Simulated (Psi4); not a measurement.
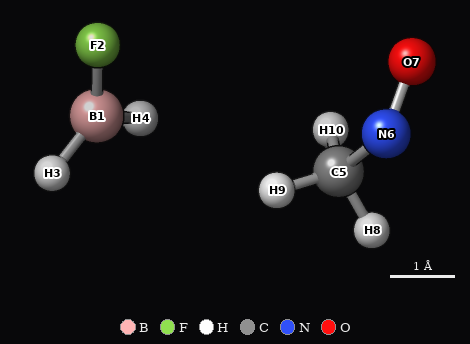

**Figure 1.** The structure (ball-and-stick view, seen at a tilt; atoms are numbered from 1 in the order of the input). Bond lengths as drawn: B–F 1.32 Å, B–H 1.20 Å, C–H 1.09 Å, C–N 1.44 Å and N–O 1.21 Å.

CH5BFNO: interaction calculation (part 1 of 2)

CH5BFNO, computed with SAPT2/jun-cc-pV(D+d)Z, RHF (Psi4 1.11).

Input file (calc.inp)
```
memory 1600 mb

molecule m {
  0 1
  B     -0.041200     0.011050    -0.025730
  F      1.047300    -0.281650     0.654980
  H     -1.026400    -0.634050     0.191280
  H      0.020300     0.904650    -0.820520
  --
  0 1
  C      1.525590    -1.162270    -3.483150
  N      2.694710    -1.991670    -3.601670
  O      3.767260    -1.463560    -3.412540
  H      0.996160    -1.232070    -4.434650
  H      0.886860    -1.628640    -2.731580
  H      1.741580    -0.121170    -3.226930
  symmetry c1
  no_reorient
  no_com
}

set globals {
  basis jun-cc-pV(D+d)Z
  scf_type df
  freeze_core true
}

energy("sapt2")
print_variables()
```

Launch command:
```bash
psi4 -i calc.inp -o calc.out -n 1
```

The program's output
```
Psi4 1.11 release

   => Loading Basis Set <=

    Name: JUN-CC-PV(D+D)Z
    Role: ORBITAL
    Keyword: BASIS

   => Loading Basis Set <=

    Name: JUN-CC-PV(D+D)Z
    Role: ORBITAL
    Keyword: BASIS

  //>>>>>>>>>>>>>>>>>>>>>>>>>>>>>>>>>>>//
  //              Dimer HF             //
  //<<<<<<<<<<<<<<<<<<<<<<<<<<<<<<<<<<<//

   => Loading Basis Set <=

    Name: JUN-CC-PV(D+D)Z
    Role: ORBITAL
    Keyword: BASIS

         ---------------------------------------------------------
                                   SCF
                              RHF Reference
                        1 Threads,   1525 MiB Core
         ---------------------------------------------------------

  ==> Geometry <==

    Molecular point group: c1
    Full point group: C1

    Geometry (in Angstrom), charge = 0, multiplicity = 1:

       Center              X                  Y                   Z               Mass
    ------------   -----------------  -----------------  -----------------  -----------------
         B           -0.041200000000     0.011050000000    -0.025730000000    11.009305360000
         F            1.047300000000    -0.281650000000     0.654980000000    18.998403162730
         H           -1.026400000000    -0.634050000000     0.191280000000     1.007825032230
         H            0.020300000000     0.904650000000    -0.820520000000     1.007825032230
         C            1.525590000000    -1.162270000000    -3.483150000000    12.000000000000
         N            2.694710000000    -1.991670000000    -3.601670000000    14.003074004430
         O            3.767260000000    -1.463560000000    -3.412540000000    15.994914619570
         H            0.996160000000    -1.232070000000    -4.434650000000     1.007825032230
         H            0.886860000000    -1.628640000000    -2.731580000000     1.007825032230
         H            1.741580000000    -0.121170000000    -3.226930000000     1.007825032230

  Running in c1 symmetry.

  Rotational constants: A =      0.25850  B =      0.01687  C =      0.01607 [cm^-1]
  Rotational constants: A =   7749.75774  B =    505.77229  C =    481.90724 [MHz]
  Nuclear repulsion =  141.649972043952005

  Charge       = 0
  Multiplicity = 1
  Electrons    = 40
  Nalpha       = 20
  Nbeta        = 20

  ==> Algorithm <==

  SCF Algorithm Type is DF.
  DIIS enabled.
  MOM disabled.
  Fractional occupation disabled.
  Guess Type is SAD.
  Energy threshold   = 1.00e-08
  Density threshold  = 1.00e-08
  Integral threshold = 1.00e-12

  ==> Primary Basis <==

  Basis Set: JUN-CC-PV(D+D)Z
    Blend: JUN-CC-PV(D+D)Z
    Number of shells: 55
    Number of basis functions: 115
    Number of Cartesian functions: 120
    Spherical Harmonics?: true
    Max angular momentum: 2

   => Loading Basis Set <=

    Name: (JUN-CC-PV(D+D)Z AUX)
    Role: JKFIT
    Keyword: DF_BASIS_SCF

  ==> Integral Setup <==

  DFHelper Memory: AOs need 0.051 GiB; user supplied 1.118 GiB.
  SCF_SUBTYPE=INCORE selected. In-core MEM_DF algorithm will be used.
  Using in-core AOs.

  ==> MemDFJK: Density-Fitted J/K Matrices <==

    J tasked:                   Yes
    K tasked:                   Yes
    wK tasked:                   No
    Memory [MiB]:              1144
    Algorithm:                 Core
    Schwarz Cutoff:           1E-12
    Mask sparsity (%):       6.2911
    Fitting Condition:        1E-10

   => Auxiliary Basis Set <=

  Basis Set: (JUN-CC-PV(D+D)Z AUX)
    Blend: JUN-CC-PVDZ-JKFIT
    Number of shells: 180
    Number of basis functions: 510
    Number of Cartesian functions: 580
    Spherical Harmonics?: true
    Max angular momentum: 3

  Minimum eigenvalue in the overlap matrix is 9.3324036477E-04.
  Reciprocal condition number of the overlap matrix is 1.2640020311E-04.
    Using symmetric orthogonalization.

  ==> Pre-Iterations <==

  SCF Guess: Superposition of Atomic Densities via on-the-fly atomic UHF (no occupation information).

   -------------------------
    Irrep   Nso     Nmo
   -------------------------
     A        115     115
   -------------------------
    Total     115     115
   -------------------------

  ==> Iterations <==

                           Total Energy        Delta E     RMS |[F,P]|

   @DF-RHF iter SAD:  -292.60520320197929   -2.92605e+02   0.00000e+00
   @DF-RHF iter   1:  -294.07757038726663   -1.47237e+00   3.79226e-03 DIIS/ADIIS
   @DF-RHF iter   2:  -294.15060456306600   -7.30342e-02   2.30839e-03 DIIS/ADIIS
   @DF-RHF iter   3:  -294.17458457236569   -2.39800e-02   5.23703e-04 DIIS/ADIIS
   @DF-RHF iter   4:  -294.17683758210666   -2.25301e-03   2.14460e-04 DIIS/ADIIS
   @DF-RHF iter   5:  -294.17719931393316   -3.61732e-04   5.63416e-05 DIIS
   @DF-RHF iter   6:  -294.17723870394974   -3.93900e-05   2.18833e-05 DIIS
   @DF-RHF iter   7:  -294.17724553531087   -6.83136e-06   8.41655e-06 DIIS
   @DF-RHF iter   8:  -294.17724674969406   -1.21438e-06   3.53960e-06 DIIS
   @DF-RHF iter   9:  -294.17724698102296   -2.31329e-07   1.12254e-06 DIIS
   @DF-RHF iter  10:  -294.17724700634909   -2.53261e-08   4.07009e-07 DIIS
   @DF-RHF iter  11:  -294.17724701063719   -4.28810e-09   1.47436e-07 DIIS
   @DF-RHF iter  12:  -294.17724701161421   -9.77025e-10   9.91464e-08 DIIS
   @DF-RHF iter  13:  -294.17724701243003   -8.15817e-10   5.94515e-08 DIIS
   @DF-RHF iter  14:  -294.17724701284010   -4.10068e-10   1.46148e-08 DIIS
   @DF-RHF iter  15:  -294.17724701285499   -1.48930e-11   6.75431e-09 DIIS
  Energy and wave function converged.

  ==> Post-Iterations <==

    Orbital Energies [Eh]
    ---------------------

    Doubly Occupied:

       1A    -26.326332     2A    -20.641673     3A    -15.710420
       4A    -11.285303     5A     -7.691012     6A     -1.637247
       7A     -1.524342     8A     -1.103729     9A     -0.865593
      10A     -0.806020    11A     -0.717016    12A     -0.701312
      13A     -0.689614    14A     -0.685356    15A     -0.652328
      16A     -0.637652    17A     -0.566326    18A     -0.539446
      19A     -0.496741    20A     -0.409909

    Virtual:

      21A      0.039586    22A      0.050100    23A      0.057695
      24A      0.064882    25A      0.080935    26A      0.092264
      27A      0.105632    28A      0.106861    29A      0.117928
      30A      0.151741    31A      0.169350    32A      0.190851
      33A      0.211753    34A      0.228429    35A      0.238485
      36A      0.252993    37A      0.260473    38A      0.281325
      39A      0.296436    40A      0.296975    41A      0.309487
      42A      0.326487    43A      0.330244    44A      0.353688
      45A      0.359518    46A      0.371972    47A      0.436567
      48A      0.441496    49A      0.469699    50A      0.489381
      51A      0.557770    52A      0.624268    53A      0.650149
      54A      0.707206    55A      0.757241    56A      0.778084
      57A      0.811500    58A      0.829460    59A      0.848550
      60A      0.876403    61A      0.893054    62A      0.934694
      63A      1.000440    64A      1.035345    65A      1.093219
      66A      1.109689    67A      1.149788    68A      1.208159
      69A      1.244818    70A      1.310805    71A      1.347330
      72A      1.387263    73A      1.392800    74A      1.428265
      75A      1.454690    76A      1.506345    77A      1.622142
      78A      1.633394    79A      1.700914    80A      1.747119
      81A      1.774100    82A      1.795754    83A      1.803659
      84A      1.815415    85A      1.878135    86A      1.922893
      87A      1.937310    88A      1.967883    89A      1.999071
      90A      2.009914    91A      2.154054    92A      2.197144
      93A      2.242174    94A      2.298787    95A      2.310189
      96A      2.477890    97A      2.538897    98A      2.569380
      99A      2.579028   100A      2.647968   101A      2.712495
     102A      2.757513   103A      2.766780   104A      2.793901
     105A      2.957679   106A      3.002589   107A      3.037769
     108A      3.495662   109A      3.627249   110A      3.956860
     111A      3.980561   112A      4.016125   113A      4.134580
     114A      4.321706   115A      4.509744

    Final Occupation by Irrep:
              A
    DOCC [    20 ]
    NA   [    20 ]
    NB   [    20 ]

  @DF-RHF Final Energy:  -294.17724701285499

   => Energetics <=

    Nuclear Repulsion Energy =            141.6499720439520047
    One-Electron Energy =                -684.2796994126556456
    Two-Electron Energy =                 248.4524803558487065
    Total Energy =                       -294.1772470128549912

Computation Completed

Properties will be evaluated at   0.000000,   0.000000,   0.000000 [a0]

Properties computed using the SCF density matrix

 Multipole Moments:

 ------------------------------------------------------------------------------------
     Multipole            Electronic (a.u.)      Nuclear  (a.u.)        Total (a.u.)
 ------------------------------------------------------------------------------------

 L = 1.  Multiply by 2.5417464519 to convert [e a0] to [Debye]
 Dipole X            :       -133.7152545          132.2672039           -1.4480507
 Dipole Y            :         71.9310404          -71.4593698            0.4716706
 Dipole Z            :        148.4537077         -148.6593497           -0.2056419
 Magnitude           :                                                    1.5367539

 ------------------------------------------------------------------------------------

	total time  =          1 seconds =       0.02 minutes

  //>>>>>>>>>>>>>>>>>>>>>>>>>>>>>>>>>>>//
  //            Monomer A HF           //
  //<<<<<<<<<<<<<<<<<<<<<<<<<<<<<<<<<<<//

  ==> Geometry <==

    Molecular point group: c1
    Full point group: C1

    Geometry (in Angstrom), charge = 0, multiplicity = 1:

       Center              X                  Y                   Z               Mass
    ------------   -----------------  -----------------  -----------------  -----------------
         B           -0.041200000000     0.011050000000    -0.025730000000    11.009305360000
         F            1.047300000000    -0.281650000000     0.654980000000    18.998403162730
         H           -1.026400000000    -0.634050000000     0.191280000000     1.007825032230
         H            0.020300000000     0.904650000000    -0.820520000000     1.007825032230
      Gh(C)           1.525590000000    -1.162270000000    -3.483150000000    12.000000000000
      Gh(N)           2.694710000000    -1.991670000000    -3.601670000000    14.003074004430
      Gh(O)           3.767260000000    -1.463560000000    -3.412540000000    15.994914619570
      Gh(H)           0.996160000000    -1.232070000000    -4.434650000000     1.007825032230
      Gh(H)           0.886860000000    -1.628640000000    -2.731580000000     1.007825032230
      Gh(H)           1.741580000000    -0.121170000000    -3.226930000000     1.007825032230

  Running in c1 symmetry.

  Rotational constants: A =      0.25850  B =      0.01687  C =      0.01607 [cm^-1]
  Rotational constants: A =   7749.75774  B =    505.77229  C =    481.90724 [MHz]
  Nuclear repulsion =   27.175696371691735

  Charge       = 0
  Multiplicity = 1
  Electrons    = 16
  Nalpha       = 8
  Nbeta        = 8

  ==> Iterations <==

                           Total Energy        Delta E     RMS |[F,P]|

   @DF-RHF iter SAD:  -124.50579855229391   -1.24506e+02   0.00000e+00
   @DF-RHF iter   1:  -125.30420051499509   -7.98402e-01   2.26941e-03 DIIS/ADIIS
   @DF-RHF iter   2:  -125.32018420775293   -1.59837e-02   1.45463e-03 DIIS/ADIIS
   @DF-RHF iter   3:  -125.32877343615192   -8.58923e-03   1.15906e-04 DIIS/ADIIS
   @DF-RHF iter   4:  -125.32891491204285   -1.41476e-04   1.38044e-05 DIIS
   @DF-RHF iter   5:  -125.32891749618656   -2.58414e-06   4.38792e-06 DIIS
   @DF-RHF iter   6:  -125.32891780927837   -3.13092e-07   1.05387e-06 DIIS
   @DF-RHF iter   7:  -125.32891782796467   -1.86863e-08   1.77316e-07 DIIS
   @DF-RHF iter   8:  -125.32891782848456   -5.19890e-10   2.11792e-08 DIIS
   @DF-RHF iter   9:  -125.32891782849200   -7.43228e-12   4.25244e-09 DIIS
  Energy and wave function converged.

  ==> Post-Iterations <==

    Final Occupation by Irrep:
              A
    DOCC [     8 ]
    NA   [     8 ]
    NB   [     8 ]

  @DF-RHF Final Energy:  -125.32891782849200

   => Energetics <=

    Nuclear Repulsion Energy =             27.1756963716917355
    One-Electron Energy =                -227.1389320019188744
    Two-Electron Energy =                  74.6343178017351363
    Total Energy =                       -125.3289178284919956

Computation Completed

Properties will be evaluated at   0.000000,   0.000000,   0.000000 [a0]

Properties computed using the SCF density matrix

 Multipole Moments:

 ------------------------------------------------------------------------------------
     Multipole            Electronic (a.u.)      Nuclear  (a.u.)        Total (a.u.)
 ------------------------------------------------------------------------------------

 L = 1.  Multiply by 2.5417464519 to convert [e a0] to [Debye]
 Dipole X            :        -15.8886571           15.5214545           -0.3672026
 Dipole Y            :          4.2736405           -4.1744050            0.0992355
 Dipole Z            :         -9.9356785            9.7073908           -0.2282877
 Magnitude           :                                                    0.4436222

 ------------------------------------------------------------------------------------

	total time  =          1 seconds =       0.02 minutes

  //>>>>>>>>>>>>>>>>>>>>>>>>>>>>>>>>>>>//
  //            Monomer B HF           //
  //<<<<<<<<<<<<<<<<<<<<<<<<<<<<<<<<<<<//

  ==> Geometry <==

    Molecular point group: c1
    Full point group: C1

    Geometry (in Angstrom), charge = 0, multiplicity = 1:
```

Time and hardware: the Psi4 run behind this (10 atoms in its input) took 10 s of wall time on one thread of Intel Xeon at 2.6 GHz (Ice Lake). The host was shared, so the time is rough.
